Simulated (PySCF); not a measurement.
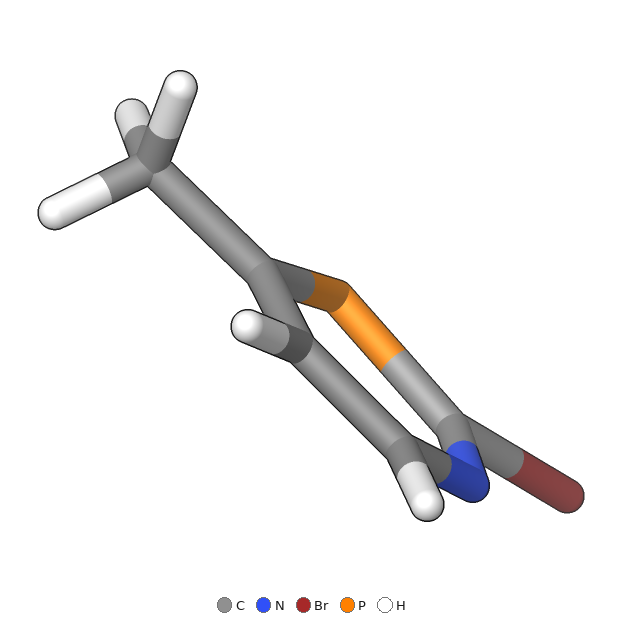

The computed structure is the end point of a GFN2-xTB optimisation. No frequency run is at hand to confirm it as a minimum. Level of theory: B3LYP/def2-SVPD, gas phase (PySCF 2.14.0). Excitations: vertical, linear response.

**Give the lowest vertical singlet excitation at this level.**

3.90 eV.

**Give the LUMO energy (Kohn–Sham orbital) at this level.**

−2.27 eV.

**What is the mean static polarisability?**

115.1 bohr³.

**Give the HOMO energy (Kohn–Sham orbital) at this level.**

−7.02 eV.

The geometry is semi-empirical. Around Br, P such bond lengths and angles can be off by a tenth of an ångström or more and by several degrees, and values that hang on the shape move with them.

The TDDFT B3LYP/def2-SVPD run behind this (13 atoms in its input) took 48 s (wall time) on one thread of Arm Neoverse V1, with a peak memory of 0.92 GiB. The host was shared, so the time is rough.
